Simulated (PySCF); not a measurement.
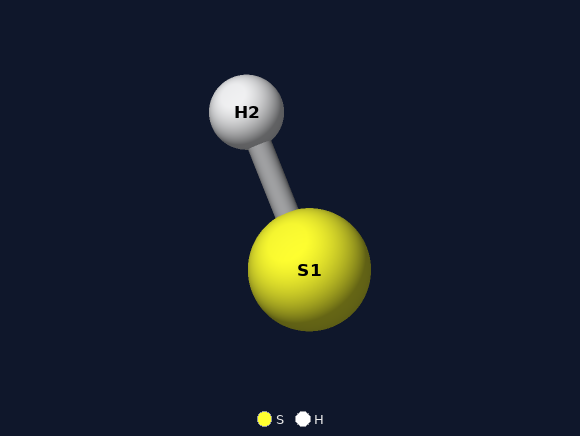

The atoms are numbered. Charge −1, singlet. The geometry was computed by an optimisation with PBE0-D3(BJ)/def2-SVP. No frequency run is at hand to confirm it as a minimum.

Give the bond lengths.

```csv
bond,length (Å),order
S1–H2,1.360,single
```

Run time: the PBE0-D3(BJ)/def2-SVP geometry optimisation behind this (2 atoms in its input) took 0.71 s of wall time on one thread of Arm Neoverse V1, with a peak memory of 0.21 GiB. The host was shared with other jobs.
